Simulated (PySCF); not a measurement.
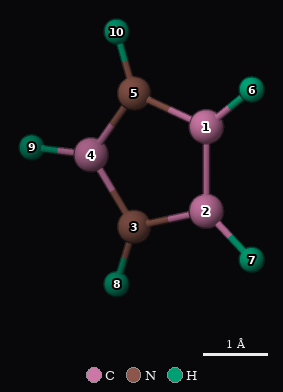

C₃H₅N₂ (charge +1), before the relaxation. A ball-and-stick model, seen at a tilt.

The start comes from GFN2-xTB.

Level of theory: PySCF 2.14.0, density-fitted response routines, PBE0-D3(BJ)/def2-SVP geometry optimisation, gas phase.

```xyz
10

C     0.0865   -1.1501    0.1621
C    -1.0588   -0.4697   -0.1217
N    -0.7185    0.8444   -0.2347
C     0.5867    0.9752   -0.0293
N     1.0891   -0.2296    0.2132
H     0.2462   -2.1968    0.3253
H    -2.0614   -0.8259   -0.2465
H    -1.3625    1.5980   -0.4416
H     1.1400    1.8955   -0.0557
H     2.0615   -0.4363    0.4064
```

### What does the optimiser find from here?

The largest moves after the best rigid fit, 0.028 Å, are those of H6 and H7. By element the largest moves are H 0.028 Å, C 0.015 Å, N 0.005 Å. Among the contacts that change: C1–H6 1.071 → 1.087 Å, C1–N5 1.362 → 1.374 Å, N3–H8 1.013 → 1.018 Å. The energy falls by 0.031 eV in 5 geometry steps. The largest force component goes from 0.61 to 0.0041 eV/Å. The run took about 24 core-seconds on a shared host.

Final geometry:

```xyz
10

C     0.0799   -1.1631    0.1623
C    -1.0671   -0.4816   -0.1212
N    -0.7143    0.8418   -0.2334
C     0.5922    0.9844   -0.0296
N     1.0848   -0.2273    0.2117
H     0.2556   -2.2228    0.3308
H    -2.0889   -0.8298   -0.2505
H    -1.3512    1.6076   -0.4419
H     1.1528    1.9173   -0.0552
H     2.0649   -0.4219    0.4045
```
